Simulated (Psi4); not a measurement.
**SiH2F− (SMILES F[SiH2-]): wB97M-V/cc-pVTZ**

Aim: the energy change on altering one bond length of SiH2F− at wB97M-V/cc-pVTZ, from 2 runs. 

Program for the calculation: Psi4 1.11.

1 further run of the same task is left out (set aside as unsound or not needed).

## 1. The structure to begin with

SiH2F− has 4 atoms, charge -1, and is taken as a singlet. As SMILES, `F[SiH2-]`. Geometry: relaxed at GFN2-xTB.

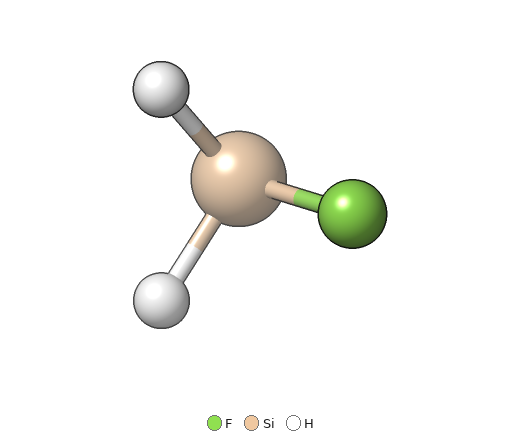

Viewed from a chosen angle; fluorine green, silicon light orange, hydrogen white.

## 2. The energy at wB97M-V/cc-pVTZ

fh2si_ase.py reads:

```python
import numpy as np
from ase.calculators.psi4 import Psi4
from ase import Atoms

mol = Atoms(['F', 'Si', 'H', 'H'], positions=[
    [1.224230, 0.690850, -0.383870],
    [-0.114010, -0.391590, -0.440070],
    [-1.185360, 0.658330, -0.143280],
    [0.075140, -0.957590, 0.967210],
])
calc = Psi4(atoms=mol, method='wb97m-v', basis='cc-pVTZ', memory='1600MB', num_threads=1, charge=-1, multiplicity=1, label='psi4-calc')
calc.psi4.set_options({'puream': True, 'e_convergence': 1e-09, 'd_convergence': 1e-08, 'scf_type': 'pk', 'dft_radial_points': 99, 'dft_spherical_points': 590})
mol.calc = calc

print(f'energy: {mol.get_potential_energy():.6f} eV')
```

Command:

```
python fh2si_ase.py
```

psi4-calc.dat:

```text
[...]
  Running in c1 symmetry.
[...]
  Nuclear repulsion =   52.569450630248966
[...]
  Multiplicity = 1
[...]
  Nalpha       = 13
  Nbeta        = 13
[...]
    Number of basis functions: 92
[...]
   @RKS iter   1:  -390.48557286935664   -6.34389e-01   5.02720e-03 ADIIS/DIIS
[...]
   @RKS iter  11:  -390.57254743958953   -2.81375e-11   6.80469e-09 DIIS
[...]
    Orbital Energies [Eh]
    ---------------------
    Doubly Occupied:
       1A    -66.176806     2A    -24.622024     3A     -5.196437
       4A     -3.512390     5A     -3.509888     6A     -3.507013
       7A     -1.037908     8A     -0.402589     9A     -0.292378
      10A     -0.290152    11A     -0.266948    12A     -0.176306
      13A     -0.049232
[...]
  @RKS Final Energy:  -390.57254743958953
   => Energetics <=
    Nuclear Repulsion Energy =             52.5694506302489657
    One-Electron Energy =                -653.0812094861589685
    Two-Electron Energy =                 234.0289683651909627
    DFT Exchange-Correlation Energy =     -24.1978352710432283
    Empirical Dispersion Energy =           0.0000000000000000
    VV10 Nonlocal Energy =                  0.1080783221727269
    Total Energy =                       -390.5725474395895276
[...]
 Multipole Moments:
 ------------------------------------------------------------------------------------
     Multipole            Electronic (a.u.)      Nuclear  (a.u.)        Total (a.u.)
 ------------------------------------------------------------------------------------
 L = 1.  Multiply by 2.5417464519 to convert [e a0] to [Debye]
 Dipole X            :          3.0744829           -2.5669381            0.5075448
 Dipole Y            :          1.3596234           -0.9771519            0.3824715
 Dipole Z            :         -1.5084941            1.4902976           -0.0181965
 Magnitude           :                                                    0.6357808
[...]
```

On the terminal:

```text
energy: -10628.020359 eV
```

Wall time 72 s (1 thread of Intel Xeon Platinum 8259CL at 2.50GHz (Skylake/Cascade Lake), shared host); peak memory 1.1 GiB.

## 3. The distorted shape at the same level

run.py reads:

```python
import psi4

psi4.set_memory(1600000000)
psi4.set_num_threads(1)
psi4.set_output_file('fh2si.out', False)

geom = psi4.geometry("""
-1 1
F
Si 1 2.5832
H 2 1.52912 1 96.11617
H 2 1.528585 3 99.33733 1 97.2502
units angstrom
symmetry c1
""")

psi4.set_options({
    'basis': 'cc-pVTZ',
    'reference': 'rks',
    'puream': True,
    'e_convergence': 1e-09,
    'd_convergence': 1e-08,
    'scf_type': 'pk',
    'dft_radial_points': 99,
    'dft_spherical_points': 590,
})

e_tot = psi4.energy("wb97m-v")
print(f'total energy {e_tot:.8f} hartree = {e_tot * 27.211386:.5f} eV')
```

Command:

```
python run.py
```

fh2si.out:

```text
[...]
  Running in c1 symmetry.
[...]
  Nuclear repulsion =   38.764800765113854
[...]
  Multiplicity = 1
[...]
  Nalpha       = 13
  Nbeta        = 13
[...]
    Number of basis functions: 92
[...]
   @RKS iter   1:  -390.36397199470923   -8.61704e-01   6.53965e-03 DIIS/ADIIS
[...]
   @RKS iter  13:  -390.49951154987497   -3.97904e-12   1.76156e-09 DIIS
[...]
    Orbital Energies [Eh]
    ---------------------
    Doubly Occupied:
       1A    -66.238620     2A    -24.521513     3A     -5.255638
       4A     -3.573085     5A     -3.567867     6A     -3.565428
       7A     -0.901106     8A     -0.413613     9A     -0.237731
      10A     -0.176471    11A     -0.162413    12A     -0.159938
      13A     -0.105837
[...]
  @RKS Final Energy:  -390.49951154987497
   => Energetics <=
    Nuclear Repulsion Energy =             38.7648007651138542
    One-Electron Energy =                -625.6903930817438777
    Two-Electron Energy =                 220.4437942546569502
    DFT Exchange-Correlation Energy =     -24.1272158402211225
    Empirical Dispersion Energy =           0.0000000000000000
    VV10 Nonlocal Energy =                  0.1095023523192688
    Total Energy =                       -390.4995115498749669
[...]
 Multipole Moments:
 ------------------------------------------------------------------------------------
     Multipole            Electronic (a.u.)      Nuclear  (a.u.)        Total (a.u.)
 ------------------------------------------------------------------------------------
 L = 1.  Multiply by 2.5417464519 to convert [e a0] to [Debye]
 Dipole X            :          1.3458025           -1.3733631           -0.0275607
 Dipole Y            :          1.1281697           -1.1505688           -0.0223991
 Dipole Z            :         -2.7420992            3.6909341            0.9488349
 Magnitude           :                                                    0.9494993
[...]
```

The script printed:

```text
total energy -390.49951155 hartree = -10626.03294 eV
```

Wall time 80 s (1 thread of Intel Xeon Platinum 8259CL at 2.50GHz (Skylake/Cascade Lake), shared host); peak memory 1 GiB.

## 4. Summary of results

Level: wB97M-V/cc-pVTZ.

| quantity | value |
| --- | --- |
| first shape: total energy | -390.57255 Eh |
| first shape: HOMO energy | -1.34 eV |
| first shape: LUMO energy | 7.69 eV |
| first shape: HOMO–LUMO gap (to an unbound level, set by the basis) | 9.03 eV |
| distorted shape: total energy | -390.49951 Eh |
| distorted shape: HOMO energy | -2.88 eV |
| distorted shape: LUMO energy | 5.44 eV |
| distorted shape: HOMO–LUMO gap (to an unbound level, set by the basis) | 8.32 eV |
| energy change with the F1–Si2 bond stretched from 1.722 to 2.583 Å | 1.987 eV |

What this shows: With the F1–Si2 bond stretched from 1.722 to 2.583 Å the energy rises by 1.99 eV (192 kJ/mol). The first shape isn't relaxed at this level, so the change isn't measured from a minimum.
